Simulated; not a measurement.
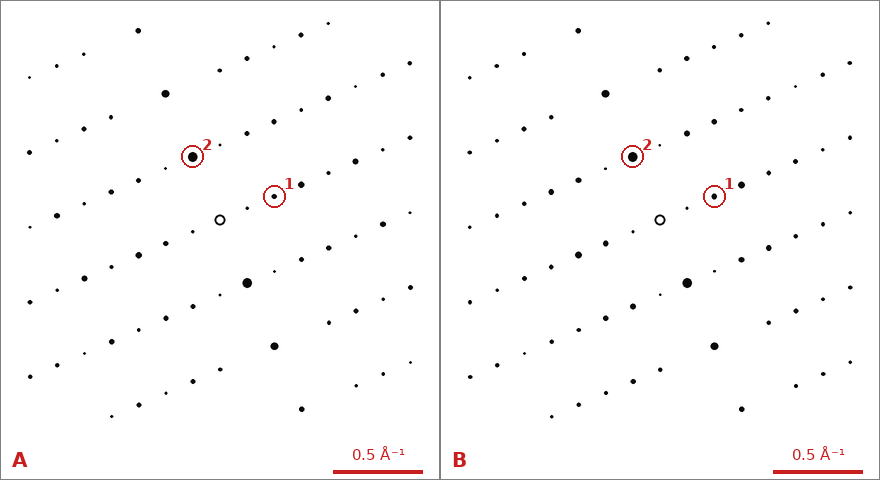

Kinematic electron diffraction patterns (120 kV, B = 0.5 Å², same scale) along [1-10] of the run's own cell, for the start and the end of one relaxation of Li2Cu5 with DFT, PAW plane waves, pbe. k mesh 3×3×10. The start is a generated model structure, and the relaxation ends in the nearest stationary point of its symmetry, not necessarily the ground state. Spot 1 is -2 -2 0 and spot 2 is 0 0 -1 in both.

Start structure:

```
CELL_PARAMETERS angstrom
8.45544 0.00000 0.00000
0.00000 8.45544 0.00000
0.00000 0.00000 2.57186
ATOMIC_POSITIONS crystal
Cu 0.29540 0.43240 0.00000
Cu 0.56760 0.29540 0.00000
Cu 0.70460 0.56760 0.00000
Cu 0.43240 0.70460 0.00000
Cu 0.79540 0.06760 0.00000
Cu 0.06760 0.20460 0.00000
Cu 0.20460 0.93240 0.00000
Cu 0.93240 0.79540 0.00000
Li 0.17200 0.67200 0.50000
Li 0.32800 0.17200 0.50000
Li 0.82800 0.32800 0.50000
Li 0.67200 0.82800 0.50000
Cu 0.00000 0.50000 0.00000
Cu 0.50000 0.00000 0.00000
```

Question: Which pattern belongs to the start structure, and which to the relaxed one?

Answer: A is the start: its cell gives d(1) = 2.989 Å, d(2) = 2.572 Å and an angle of 90.0°. The spot positions hardly differ, so the intensities decide: those computed from the start structure match A, and B is the relaxed structure.

Question: Name reflections whose intensity changes strongly on relaxation.

Answer: 5 5 1 goes from 8.3 to 2.6 % of the strongest spot; 5 5 0 goes from 12 to 5.2 % of the strongest spot; 3 3 -1 goes from 5.5 to 10 % of the strongest spot.

Question: Summarise the relaxation behind the change.

Answer: The cell was held fixed; with the mean shift removed, the atoms moved by up to 0.14 Å relative to the cell; the space group stayed P4/mbm (No. 127); the free energy fell by 8 meV an atom.

The run behind this (14 atoms in its input) took 3 min of wall time on 2 threads (processor not recorded). Launch command: `dft run input.yaml --threads 2 --pin off --max-ram 3584MiB --backend cpu --events-out ev --progress --plain --runs-dir out`. The program was a development build.
